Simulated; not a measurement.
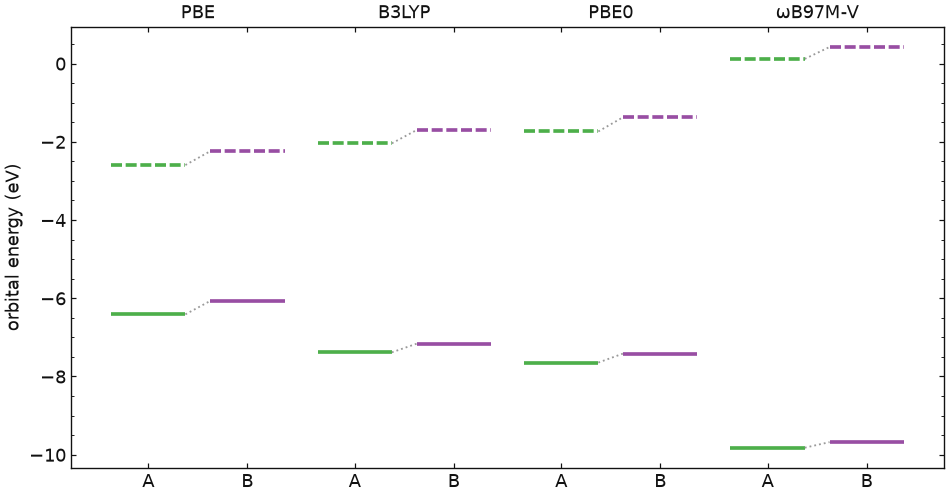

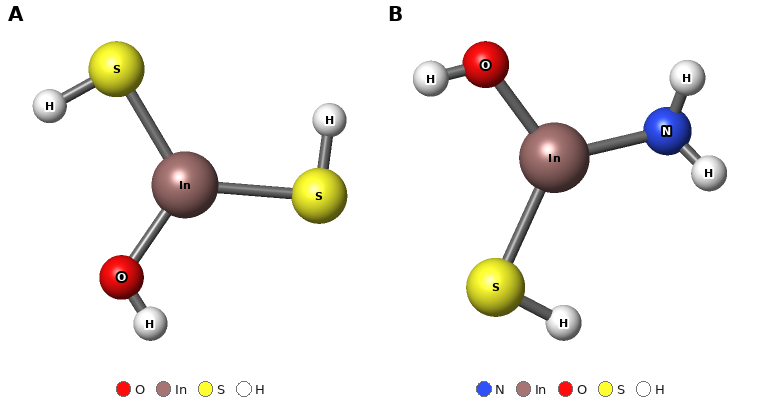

One change: A, InH₃S₂O (SMILES [OH][In]([SH])[SH]), becomes B, InNH₄SO (SMILES [NH2][In]([OH])[SH]). SH on In is replaced by NH₂. HOMO (solid) and LUMO (dashed) computed in def2-TZVPP at PBE0-D4/def2-TZVP geometries, both minima by their frequencies, gas phase. Empty levels above zero depend strongly on the basis.

### What does the change do to HOMO and LUMO?

PBE: the HOMO rises by 0.34 eV, the LUMO rises by 0.35 eV, and the separation goes from 3.82 to 3.83 eV. B3LYP: the HOMO rises by 0.22 eV, the LUMO rises by 0.34 eV, and the separation goes from 5.34 to 5.46 eV. PBE0: the HOMO rises by 0.23 eV, the LUMO rises by 0.36 eV, and the separation goes from 5.91 to 6.04 eV. ωB97M-V: the HOMO rises by 0.14 eV, the LUMO rises by 0.30 eV, and the separation goes from 9.94 to 10.10 eV.

### Do the functionals agree on the effect?

They agree on the direction for both levels; the HOMO shift lies between 0.14 and 0.34 eV and the LUMO shift between 0.30 and 0.36 eV, while the separations themselves differ by up to 6.3 eV between functionals.

Known limits of this run: core potentials past krypton; spin-orbit coupling is left out, and with In it can shift these values.
